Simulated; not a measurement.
# Molecular dynamics, with input and output: AlNH4OF2 (part 1 of 4)

AlNH4OF2, computed with RKS PBE-D4/def2-SVP.

It belongs to a series of runs on one base structure; here: dynamics from the highest image of the converged band.

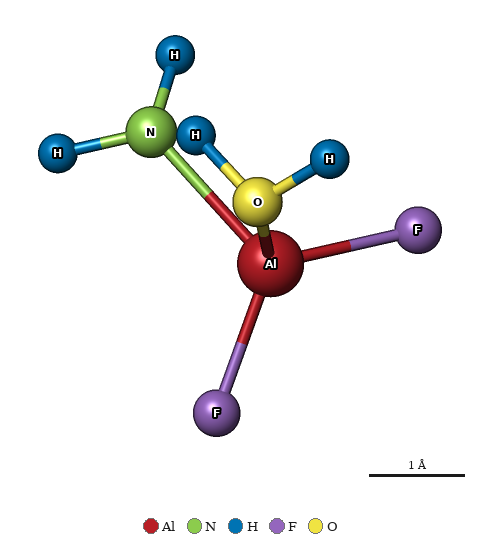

Fig. 1: The structure as given in the input (ball-and-stick view, seen at a tilt). Sticks mark near contacts. Bond lengths as drawn: Al–F 1.68 Å, Al–N 1.88 Å, Al–O 1.92 Å, H–N 1.03 Å and H–O 0.98 to 1.12 Å.

Results in brief:

```tsv
quantity	value
outcome	finished
mean temperature over the second half	143 K
trajectory	200 steps, 100 fs
ensemble	nve
temperature in the input	300.0 K
time step	0.5 fs
potential energy (last step)	−15616.7825 eV
mean-field energy (last step)	−15616.6398 eV
largest force (length of the vector) (last step)	1.947 eV/Å
hardware	2 threads of Intel Xeon (Granite Rapids), 64 GiB of memory available, shared host
wall time	3.3 min (CPU time 6.2 min)
peak memory	0.15 GiB
```

Notes:

So short a trajectory is not equilibrated.

Input:
```yaml
crystal:
  periodic: [false, false, false]
  atoms:
    - { symbol: Al, position_ang: [-0.022414, 0.212199, 0.198393] }
    - { symbol: "N", position_ang: [-0.01597, 0.076765, 2.077433] }
    - { symbol: H, position_ang: [-0.766967, -0.445245, 2.543677] }
    - { symbol: H, position_ang: [0.858678, -0.124819, 2.575922] }
    - { symbol: F, position_ang: [1.442531, -0.003594, -0.587983] }
    - { symbol: F, position_ang: [-1.436857, -0.309153, -0.545477] }
    - { symbol: O, position_ang: [-0.276561, 2.053161, 0.678836] }
    - { symbol: H, position_ang: [-1.126005, 2.492684, 0.487052] }
    - { symbol: H, position_ang: [-0.282632, 1.524503, 1.662047] }
basis:
  gaussian: { orbitals: def2-SVP }
hamiltonian:
  xc: pbe
  dispersion: d4
md:
  timestep: 0.5
  n_steps: 200
  ensemble: nve
  temperature: 300.0
  initial_velocities: maxwell_boltzmann
  seed: 6992
```

Launched with:
```bash
dft run input.yaml --threads 2 --pin off --max-ram 3072MiB --backend cpu --events-out ev --progress --plain --runs-dir out
```

Output:
```
Engine: dft, x86_64-unknown-linux-gnu
Functional definition: PBE
  parameter kappa = 0.804
  parameter beta = 0.06672455060314922
  exchange = pbe_x(kappa = kappa, mu = beta*pi^2/3)
  correlation = pbe_c(beta = beta)
1036 factors; their error is unknown
mean field evaluation 1: about -15603.4528 eV, gradient 8.7e1 eV
mean field evaluation 2: about -15571.9018 eV, gradient 1.5e2 eV
mean field evaluation 4: about -15616.7115 eV, gradient 8.3e0 eV
mean field evaluation 8: about -15616.8309 eV, gradient 2.0e-1 eV
mean field evaluation 16: about -15616.7762 eV, gradient 1.1e-4 eV
mean field -15616.77617351 eV, -573.9059389454 hartree, gradient 3.1e-5 eV, S^2 0.000000; 0 other end points of the search recorded, 0 dependent functions left out
the calculation of the forces begins
reference -15616.77621485 eV, -573.9059404647 hartree; 25, 25 occupied and 69, 69 virtual orbitals, 1036 factors
md step     0: t =     0.00 fs  T =   300.0 K  F+E_penalty+E_count = -15616.92041962 eV  E_kin = 0.271446 eV  conserved = -15616.64897362 eV  (26 SCF iters)
these checks for a lower state are left out or cut short: starts, cluster_reference, orbital_swaps, neighbouring_geometries, increment
1036 factors; their error is unknown
mean field -15616.76786964 eV, -573.9056337839 hartree, gradient 6.8e-6 eV, S^2 0.000000; 0 other end points of the search recorded, 0 dependent functions left out
the calculation of the forces begins
reference -15616.76791093 eV, -573.9056353013 hartree; 25, 25 occupied and 69, 69 virtual orbitals, 1036 factors
md step     1: t =     0.50 fs  T =   291.1 K  F+E_penalty+E_count = -15616.91220464 eV  E_kin = 0.263389 eV  conserved = -15616.64881514 eV  (28 SCF iters)
[... from here on the SCF iterations and repeated set-up lines of each step are left out, up to the last step ...]
md step     2: t =     1.00 fs  T =   267.3 K  F+E_penalty+E_count = -15616.89014935 eV  E_kin = 0.241857 eV  conserved = -15616.64829229 eV  (28 SCF iters)
md step     3: t =     1.50 fs  T =   237.4 K  F+E_penalty+E_count = -15616.86243192 eV  E_kin = 0.214799 eV  conserved = -15616.64763307 eV  (27 SCF iters)
md step     4: t =     2.00 fs  T =   212.2 K  F+E_penalty+E_count = -15616.83918503 eV  E_kin = 0.191999 eV  conserved = -15616.64718591 eV  (27 SCF iters)
md step     5: t =     2.50 fs  T =   199.0 K  F+E_penalty+E_count = -15616.82726428 eV  E_kin = 0.180080 eV  conserved = -15616.64718475 eV  (27 SCF iters)
md step     6: t =     3.00 fs  T =   198.1 K  F+E_penalty+E_count = -15616.82677505 eV  E_kin = 0.179201 eV  conserved = -15616.64757386 eV  (27 SCF iters)
md step     7: t =     3.50 fs  T =   203.1 K  F+E_penalty+E_count = -15616.83186961 eV  E_kin = 0.183801 eV  conserved = -15616.64806873 eV  (28 SCF iters)
md step     8: t =     4.00 fs  T =   206.2 K  F+E_penalty+E_count = -15616.83495716 eV  E_kin = 0.186576 eV  conserved = -15616.64838124 eV  (28 SCF iters)
md step     9: t =     4.50 fs  T =   201.9 K  F+E_penalty+E_count = -15616.83108667 eV  E_kin = 0.182698 eV  conserved = -15616.64838909 eV  (28 SCF iters)
md step    10: t =     5.00 fs  T =   189.9 K  F+E_penalty+E_count = -15616.81993896 eV  E_kin = 0.171791 eV  conserved = -15616.64814774 eV  (28 SCF iters)
md step    11: t =     5.50 fs  T =   173.9 K  F+E_penalty+E_count = -15616.80511115 eV  E_kin = 0.157307 eV  conserved = -15616.64780389 eV  (28 SCF iters)
md step    12: t =     6.00 fs  T =   159.6 K  F+E_penalty+E_count = -15616.79189310 eV  E_kin = 0.144384 eV  conserved = -15616.64750960 eV  (28 SCF iters)
md step    13: t =     6.50 fs  T =   152.0 K  F+E_penalty+E_count = -15616.78487193 eV  E_kin = 0.137499 eV  conserved = -15616.64737294 eV  (28 SCF iters)
md step    14: t =     7.00 fs  T =   153.3 K  F+E_penalty+E_count = -15616.78617475 eV  E_kin = 0.138731 eV  conserved = -15616.64744359 eV  (29 SCF iters)
md step    15: t =     7.50 fs  T =   162.4 K  F+E_penalty+E_count = -15616.79464996 eV  E_kin = 0.146940 eV  conserved = -15616.64771024 eV  (29 SCF iters)
md step    16: t =     8.00 fs  T =   174.6 K  F+E_penalty+E_count = -15616.80606231 eV  E_kin = 0.157963 eV  conserved = -15616.64809936 eV  (29 SCF iters)
md step    17: t =     8.50 fs  T =   183.3 K  F+E_penalty+E_count = -15616.81431676 eV  E_kin = 0.165840 eV  conserved = -15616.64847723 eV  (29 SCF iters)
md step    18: t =     9.00 fs  T =   182.3 K  F+E_penalty+E_count = -15616.81361431 eV  E_kin = 0.164937 eV  conserved = -15616.64867735 eV  (28 SCF iters)
md step    19: t =     9.50 fs  T =   168.5 K  F+E_penalty+E_count = -15616.80105625 eV  E_kin = 0.152489 eV  conserved = -15616.64856686 eV  (29 SCF iters)
md step    20: t =    10.00 fs  T =   144.2 K  F+E_penalty+E_count = -15616.77861513 eV  E_kin = 0.130473 eV  conserved = -15616.64814206 eV  (28 SCF iters)
md step    21: t =    10.50 fs  T =   116.6 K  F+E_penalty+E_count = -15616.75306147 eV  E_kin = 0.105483 eV  conserved = -15616.64757893 eV  (28 SCF iters)
md step    22: t =    11.00 fs  T =    95.1 K  F+E_penalty+E_count = -15616.73319220 eV  E_kin = 0.086035 eV  conserved = -15616.64715700 eV  (28 SCF iters)
md step    23: t =    11.50 fs  T =    86.7 K  F+E_penalty+E_count = -15616.72557198 eV  E_kin = 0.078491 eV  conserved = -15616.64708125 eV  (28 SCF iters)
md step    24: t =    12.00 fs  T =    92.9 K  F+E_penalty+E_count = -15616.73142276 eV  E_kin = 0.084071 eV  conserved = -15616.64735162 eV  (28 SCF iters)
md step    25: t =    12.50 fs  T =   109.2 K  F+E_penalty+E_count = -15616.74657974 eV  E_kin = 0.098787 eV  conserved = -15616.64779268 eV  (29 SCF iters)
md step    26: t =    13.00 fs  T =   128.1 K  F+E_penalty+E_count = -15616.76412814 eV  E_kin = 0.115938 eV  conserved = -15616.64819048 eV  (28 SCF iters)
md step    27: t =    13.50 fs  T =   142.9 K  F+E_penalty+E_count = -15616.77772143 eV  E_kin = 0.129312 eV  conserved = -15616.64840949 eV  (28 SCF iters)
md step    28: t =    14.00 fs  T =   149.6 K  F+E_penalty+E_count = -15616.78377593 eV  E_kin = 0.135348 eV  conserved = -15616.64842795 eV  (27 SCF iters)
md step    29: t =    14.50 fs  T =   147.7 K  F+E_penalty+E_count = -15616.78193819 eV  E_kin = 0.133636 eV  conserved = -15616.64830215 eV  (27 SCF iters)
md step    30: t =    15.00 fs  T =   139.5 K  F+E_penalty+E_count = -15616.77429093 eV  E_kin = 0.126182 eV  conserved = -15616.64810923 eV  (27 SCF iters)
md step    31: t =    15.50 fs  T =   128.5 K  F+E_penalty+E_count = -15616.76414987 eV  E_kin = 0.116244 eV  conserved = -15616.64790558 eV  (27 SCF iters)
md step    32: t =    16.00 fs  T =   118.7 K  F+E_penalty+E_count = -15616.75509383 eV  E_kin = 0.107372 eV  conserved = -15616.64772153 eV  (28 SCF iters)
md step    33: t =    16.50 fs  T =   113.6 K  F+E_penalty+E_count = -15616.75035176 eV  E_kin = 0.102766 eV  conserved = -15616.64758621 eV  (28 SCF iters)
md step    34: t =    17.00 fs  T =   115.7 K  F+E_penalty+E_count = -15616.75223839 eV  E_kin = 0.104689 eV  conserved = -15616.64754967 eV  (28 SCF iters)
md step    35: t =    17.50 fs  T =   125.7 K  F+E_penalty+E_count = -15616.76137465 eV  E_kin = 0.113714 eV  conserved = -15616.64766103 eV  (28 SCF iters)
md step    36: t =    18.00 fs  T =   141.6 K  F+E_penalty+E_count = -15616.77603858 eV  E_kin = 0.128134 eV  conserved = -15616.64790440 eV  (28 SCF iters)
md step    37: t =    18.50 fs  T =   159.5 K  F+E_penalty+E_count = -15616.79252118 eV  E_kin = 0.144354 eV  conserved = -15616.64816678 eV  (28 SCF iters)
md step    38: t =    19.00 fs  T =   175.2 K  F+E_penalty+E_count = -15616.80683333 eV  E_kin = 0.158521 eV  conserved = -15616.64831192 eV  (28 SCF iters)
md step    39: t =    19.50 fs  T =   186.1 K  F+E_penalty+E_count = -15616.81667985 eV  E_kin = 0.168381 eV  conserved = -15616.64829840 eV  (28 SCF iters)
md step    40: t =    20.00 fs  T =   192.1 K  F+E_penalty+E_count = -15616.82206312 eV  E_kin = 0.173859 eV  conserved = -15616.64820429 eV  (27 SCF iters)
md step    41: t =    20.50 fs  T =   194.6 K  F+E_penalty+E_count = -15616.82419146 eV  E_kin = 0.176059 eV  conserved = -15616.64813226 eV  (27 SCF iters)
md step    42: t =    21.00 fs  T =   194.4 K  F+E_penalty+E_count = -15616.82399295 eV  E_kin = 0.175870 eV  conserved = -15616.64812260 eV  (27 SCF iters)
md step    43: t =    21.50 fs  T =   191.6 K  F+E_penalty+E_count = -15616.82149014 eV  E_kin = 0.173338 eV  conserved = -15616.64815235 eV  (28 SCF iters)
md step    44: t =    22.00 fs  T =   185.6 K  F+E_penalty+E_count = -15616.81612532 eV  E_kin = 0.167951 eV  conserved = -15616.64817384 eV  (28 SCF iters)
md step    45: t =    22.50 fs  T =   176.1 K  F+E_penalty+E_count = -15616.80750129 eV  E_kin = 0.159361 eV  conserved = -15616.64814016 eV  (28 SCF iters)
md step    46: t =    23.00 fs  T =   163.7 K  F+E_penalty+E_count = -15616.79611325 eV  E_kin = 0.148090 eV  conserved = -15616.64802333 eV  (28 SCF iters)
md step    47: t =    23.50 fs  T =   150.2 K  F+E_penalty+E_count = -15616.78376463 eV  E_kin = 0.135932 eV  conserved = -15616.64783301 eV  (28 SCF iters)
md step    48: t =    24.00 fs  T =   139.0 K  F+E_penalty+E_count = -15616.77339495 eV  E_kin = 0.125774 eV  conserved = -15616.64762060 eV  (28 SCF iters)
md step    49: t =    24.50 fs  T =   133.5 K  F+E_penalty+E_count = -15616.76826457 eV  E_kin = 0.120802 eV  conserved = -15616.64746278 eV  (28 SCF iters)
md step    50: t =    25.00 fs  T =   136.3 K  F+E_penalty+E_count = -15616.77075772 eV  E_kin = 0.123325 eV  conserved = -15616.64743222 eV  (28 SCF iters)
md step    51: t =    25.50 fs  T =   147.8 K  F+E_penalty+E_count = -15616.78126045 eV  E_kin = 0.133692 eV  conserved = -15616.64756858 eV  (27 SCF iters)
md step    52: t =    26.00 fs  T =   165.5 K  F+E_penalty+E_count = -15616.79757721 eV  E_kin = 0.149722 eV  conserved = -15616.64785550 eV  (28 SCF iters)
md step    53: t =    26.50 fs  T =   184.6 K  F+E_penalty+E_count = -15616.81523850 eV  E_kin = 0.167027 eV  conserved = -15616.64821108 eV  (28 SCF iters)
md step    54: t =    27.00 fs  T =   199.3 K  F+E_penalty+E_count = -15616.82882182 eV  E_kin = 0.180318 eV  conserved = -15616.64850374 eV  (28 SCF iters)
md step    55: t =    27.50 fs  T =   204.9 K  F+E_penalty+E_count = -15616.83399915 eV  E_kin = 0.185395 eV  conserved = -15616.64860404 eV  (28 SCF iters)
md step    56: t =    28.00 fs  T =   200.1 K  F+E_penalty+E_count = -15616.82948399 eV  E_kin = 0.181025 eV  conserved = -15616.64845918 eV  (27 SCF iters)
md step    57: t =    28.50 fs  T =   187.5 K  F+E_penalty+E_count = -15616.81776455 eV  E_kin = 0.169627 eV  conserved = -15616.64813736 eV  (27 SCF iters)
md step    58: t =    29.00 fs  T =   172.7 K  F+E_penalty+E_count = -15616.80401714 eV  E_kin = 0.156228 eV  conserved = -15616.64778914 eV  (27 SCF iters)
md step    59: t =    29.50 fs  T =   161.6 K  F+E_penalty+E_count = -15616.79379002 eV  E_kin = 0.146234 eV  conserved = -15616.64755628 eV  (27 SCF iters)
md step    60: t =    30.00 fs  T =   158.4 K  F+E_penalty+E_count = -15616.79079953 eV  E_kin = 0.143286 eV  conserved = -15616.64751365 eV  (27 SCF iters)
md step    61: t =    30.50 fs  T =   163.6 K  F+E_penalty+E_count = -15616.79573491 eV  E_kin = 0.148067 eV  conserved = -15616.64766774 eV  (27 SCF iters)
md step    62: t =    31.00 fs  T =   174.8 K  F+E_penalty+E_count = -15616.80616114 eV  E_kin = 0.158197 eV  conserved = -15616.64796430 eV  (27 SCF iters)
md step    63: t =    31.50 fs  T =   186.9 K  F+E_penalty+E_count = -15616.81739815 eV  E_kin = 0.169104 eV  conserved = -15616.64829365 eV  (27 SCF iters)
md step    64: t =    32.00 fs  T =   194.2 K  F+E_penalty+E_count = -15616.82422793 eV  E_kin = 0.175702 eV  conserved = -15616.64852626 eV  (27 SCF iters)
md step    65: t =    32.50 fs  T =   192.6 K  F+E_penalty+E_count = -15616.82287748 eV  E_kin = 0.174304 eV  conserved = -15616.64857321 eV  (27 SCF iters)
md step    66: t =    33.00 fs  T =   181.2 K  F+E_penalty+E_count = -15616.81239930 eV  E_kin = 0.163973 eV  conserved = -15616.64842588 eV  (27 SCF iters)
md step    67: t =    33.50 fs  T =   162.1 K  F+E_penalty+E_count = -15616.79485249 eV  E_kin = 0.146703 eV  conserved = -15616.64814964 eV  (28 SCF iters)
md step    68: t =    34.00 fs  T =   139.8 K  F+E_penalty+E_count = -15616.77434472 eV  E_kin = 0.126499 eV  conserved = -15616.64784589 eV  (28 SCF iters)
md step    69: t =    34.50 fs  T =   119.2 K  F+E_penalty+E_count = -15616.75549455 eV  E_kin = 0.107887 eV  conserved = -15616.64760787 eV  (28 SCF iters)
md step    70: t =    35.00 fs  T =   104.4 K  F+E_penalty+E_count = -15616.74199177 eV  E_kin = 0.094503 eV  conserved = -15616.64748836 eV  (28 SCF iters)
md step    71: t =    35.50 fs  T =    97.6 K  F+E_penalty+E_count = -15616.73576169 eV  E_kin = 0.088274 eV  conserved = -15616.64748807 eV  (28 SCF iters)
md step    72: t =    36.00 fs  T =    98.8 K  F+E_penalty+E_count = -15616.73692381 eV  E_kin = 0.089356 eV  conserved = -15616.64756781 eV  (28 SCF iters)
md step    73: t =    36.50 fs  T =   106.8 K  F+E_penalty+E_count = -15616.74435676 eV  E_kin = 0.096673 eV  conserved = -15616.64768410 eV  (28 SCF iters)
md step    74: t =    37.00 fs  T =   119.9 K  F+E_penalty+E_count = -15616.75632610 eV  E_kin = 0.108495 eV  conserved = -15616.64783157 eV  (28 SCF iters)
md step    75: t =    37.50 fs  T =   135.4 K  F+E_penalty+E_count = -15616.77057059 eV  E_kin = 0.122522 eV  conserved = -15616.64804858 eV  (28 SCF iters)
md step    76: t =    38.00 fs  T =   149.7 K  F+E_penalty+E_count = -15616.78381258 eV  E_kin = 0.135460 eV  conserved = -15616.64835210 eV  (28 SCF iters)
md step    77: t =    38.50 fs  T =   158.1 K  F+E_penalty+E_count = -15616.79165295 eV  E_kin = 0.143008 eV  conserved = -15616.64864534 eV  (28 SCF iters)
md step    78: t =    39.00 fs  T =   156.3 K  F+E_penalty+E_count = -15616.79010522 eV  E_kin = 0.141384 eV  conserved = -15616.64872078 eV  (28 SCF iters)
md step    79: t =    39.50 fs  T =   143.9 K  F+E_penalty+E_count = -15616.77860944 eV  E_kin = 0.130191 eV  conserved = -15616.64841869 eV  (28 SCF iters)
md step    80: t =    40.00 fs  T =   126.4 K  F+E_penalty+E_count = -15616.76219366 eV  E_kin = 0.114370 eV  conserved = -15616.64782329 eV  (27 SCF iters)
md step    81: t =    40.50 fs  T =   113.6 K  F+E_penalty+E_count = -15616.75004474 eV  E_kin = 0.102768 eV  conserved = -15616.64727716 eV  (28 SCF iters)
md step    82: t =    41.00 fs  T =   114.1 K  F+E_penalty+E_count = -15616.75040265 eV  E_kin = 0.103263 eV  conserved = -15616.64713923 eV  (28 SCF iters)
md step    83: t =    41.50 fs  T =   130.2 K  F+E_penalty+E_count = -15616.76530128 eV  E_kin = 0.117810 eV  conserved = -15616.64749149 eV  (28 SCF iters)
md step    84: t =    42.00 fs  T =   156.1 K  F+E_penalty+E_count = -15616.78932991 eV  E_kin = 0.141238 eV  conserved = -15616.64809212 eV  (28 SCF iters)
md step    85: t =    42.50 fs  T =   181.8 K  F+E_penalty+E_count = -15616.81312086 eV  E_kin = 0.164519 eV  conserved = -15616.64860213 eV  (27 SCF iters)
md step    86: t =    43.00 fs  T =   198.5 K  F+E_penalty+E_count = -15616.82840411 eV  E_kin = 0.179580 eV  conserved = -15616.64882423 eV  (27 SCF iters)
md step    87: t =    43.50 fs  T =   201.6 K  F+E_penalty+E_count = -15616.83115295 eV  E_kin = 0.182396 eV  conserved = -15616.64875676 eV  (27 SCF iters)
md step    88: t =    44.00 fs  T =   191.6 K  F+E_penalty+E_count = -15616.82186910 eV  E_kin = 0.173367 eV  conserved = -15616.64850162 eV  (27 SCF iters)
md step    89: t =    44.50 fs  T =   172.5 K  F+E_penalty+E_count = -15616.80420398 eV  E_kin = 0.156043 eV  conserved = -15616.64816066 eV  (27 SCF iters)
md step    90: t =    45.00 fs  T =   149.9 K  F+E_penalty+E_count = -15616.78341701 eV  E_kin = 0.135621 eV  conserved = -15616.64779586 eV  (29 SCF iters)
md step    91: t =    45.50 fs  T =   130.3 K  F+E_penalty+E_count = -15616.76531304 eV  E_kin = 0.117861 eV  conserved = -15616.64745218 eV  (29 SCF iters)
md step    92: t =    46.00 fs  T =   119.6 K  F+E_penalty+E_count = -15616.75537838 eV  E_kin = 0.108176 eV  conserved = -15616.64720244 eV  (29 SCF iters)
md step    93: t =    46.50 fs  T =   122.0 K  F+E_penalty+E_count = -15616.75753273 eV  E_kin = 0.110379 eV  conserved = -15616.64715371 eV  (30 SCF iters)
md step    94: t =    47.00 fs  T =   138.3 K  F+E_penalty+E_count = -15616.77247658 eV  E_kin = 0.125092 eV  conserved = -15616.64738447 eV  (30 SCF iters)
md step    95: t =    47.50 fs  T =   164.4 K  F+E_penalty+E_count = -15616.79658219 eV  E_kin = 0.148725 eV  conserved = -15616.64785759 eV  (28 SCF iters)
md step    96: t =    48.00 fs  T =   192.5 K  F+E_penalty+E_count = -15616.82255926 eV  E_kin = 0.174155 eV  conserved = -15616.64840402 eV  (28 SCF iters)
md step    97: t =    48.50 fs  T =   213.6 K  F+E_penalty+E_count = -15616.84208155 eV  E_kin = 0.193271 eV  conserved = -15616.64881051 eV  (28 SCF iters)
md step    98: t =    49.00 fs  T =   221.2 K  F+E_penalty+E_count = -15616.84907601 eV  E_kin = 0.200142 eV  conserved = -15616.64893364 eV  (27 SCF iters)
md step    99: t =    49.50 fs  T =   213.6 K  F+E_penalty+E_count = -15616.84197345 eV  E_kin = 0.193226 eV  conserved = -15616.64874709 eV  (27 SCF iters)
md step   100: t =    50.00 fs  T =   194.3 K  F+E_penalty+E_count = -15616.82415116 eV  E_kin = 0.175836 eV  conserved = -15616.64831478 eV  (27 SCF iters)
md step   101: t =    50.50 fs  T =   171.4 K  F+E_penalty+E_count = -15616.80287198 eV  E_kin = 0.155111 eV  conserved = -15616.64776076 eV  (28 SCF iters)
md step   102: t =    51.00 fs  T =   154.6 K  F+E_penalty+E_count = -15616.78715097 eV  E_kin = 0.139870 eV  conserved = -15616.64728076 eV  (28 SCF iters)
```
